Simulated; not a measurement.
Ta with charge +2.75 in the configuration [Xe] 4f14 5d2.25 (5d: 2 up, 0.25 down). Method: scalar-relativistic Kohn-Sham, BLYP, spin-polarised, spherical densities, point nucleus; computed with the in-house radial solver.

```
Z 73
configuration [Xe] 4f14 5d2 5d0.25
relativity scalar-relativistic
functional b88,lyp
spin polarised
nucleus point
c 137.035999084
```

Wanted: the radial spin density.

The curve integrates to 1.75 unpaired electrons, held by 5d (+1.75). Its largest value, 1.15 electrons/bohr, lies near r = 1.5 bohr. Regions of the opposite sign hold 0.0046 electrons in all, from the polarisation of filled shells.

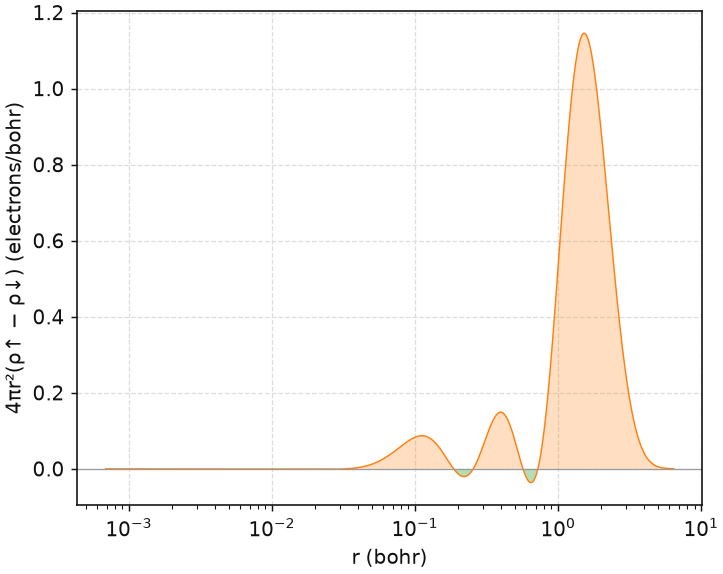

Cost: the run behind this took 0.37 s of wall time on one thread (processor not recorded).
